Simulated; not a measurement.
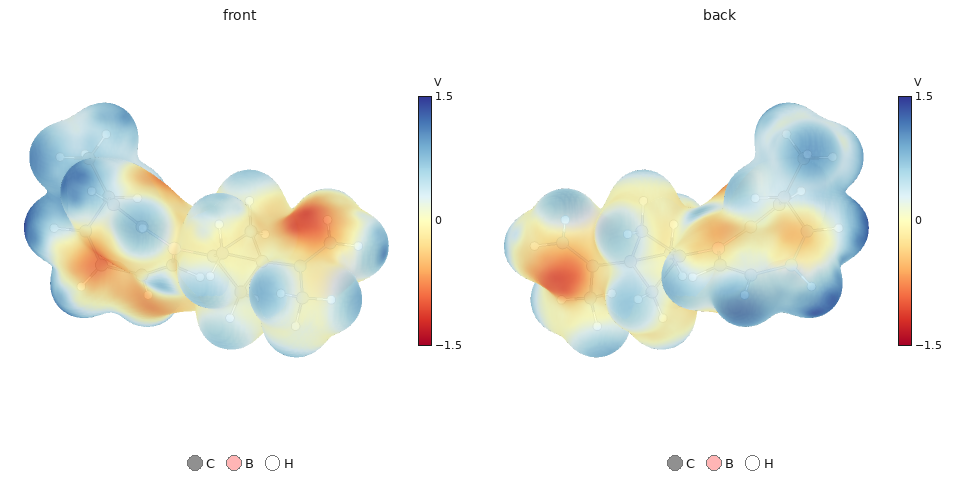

C16H21B. The molecular electrostatic potential painted on the density surface at 0.004 e/bohr³, seen from the front and from behind; red is negative and blue positive.

Geometry: PBE-D3(BJ)/def2-SVP.

Computed with isolated molecule in a Gaussian basis; Kohn-Sham density functional theory, functional PBE0.

```xyz
38

C    -4.7467    1.0645    1.2009
C    -4.2275    0.3874    0.1556
C    -5.0681   -0.1769   -0.9594
C    -2.7571    0.1531    0.0429
C    -1.6423    0.6161    1.0174
C    -0.8753   -0.1612   -0.1284
C     1.2476   -1.4781    0.7608
C     2.4220   -2.2025    0.7143
C     3.6634   -1.9512    0.0133
C     4.2545   -0.7453   -0.2294
C     3.6939    0.5829    0.1950
C     4.7762    1.6207    0.5006
C     2.7973    0.9801   -0.9563
C     1.5047    0.5760   -1.0972
C    -2.0223   -1.2253   -0.0096
C    -1.8160    0.5981   -1.1225
B     0.6946   -0.3444   -0.1476
H    -4.1001    1.4638    1.9983
H    -5.8304    1.2420    1.2918
H    -4.7622    0.2477   -1.9398
H    -4.9302   -1.2766   -1.0421
H    -6.1459    0.0284   -0.8119
H    -1.4493    1.7076    1.0759
H    -1.6295    0.1449    2.0224
H     0.4907   -1.9410    1.4238
H     2.4265   -3.1665    1.2612
H     4.2380   -2.8514   -0.2681
H     5.2188   -0.7317   -0.7689
H     3.0531    0.4165    1.0880
H     5.4233    1.7949   -0.3851
H     5.4262    1.2862    1.3336
H     4.3251    2.5924    0.7845
H     3.2687    1.6262   -1.7230
H     0.9670    1.0006   -1.9662
H    -2.0573   -1.8300    0.9209
H    -2.1954   -1.8547   -0.9078
H    -1.6567    1.6917   -1.2287
H    -1.9795    0.1151   -2.1091
```

**Where is the surface potential most negative and most positive?**

The most negative region (about −1.0 V) lies over the π face of C1 and C2, the most positive (about +1.2 V) over H27 and H28.

The run behind this (38 atoms in its input) took 4.2 s (wall time) on 8 threads of AMD EPYC 9R45 (Zen 5). The command was `dft run input.yaml --threads 8 --pin off --max-ram 13920MiB --events-out events.jsonl --progress --plain --runs-dir runs`. The host was shared, so the time is rough. The program was a development build.
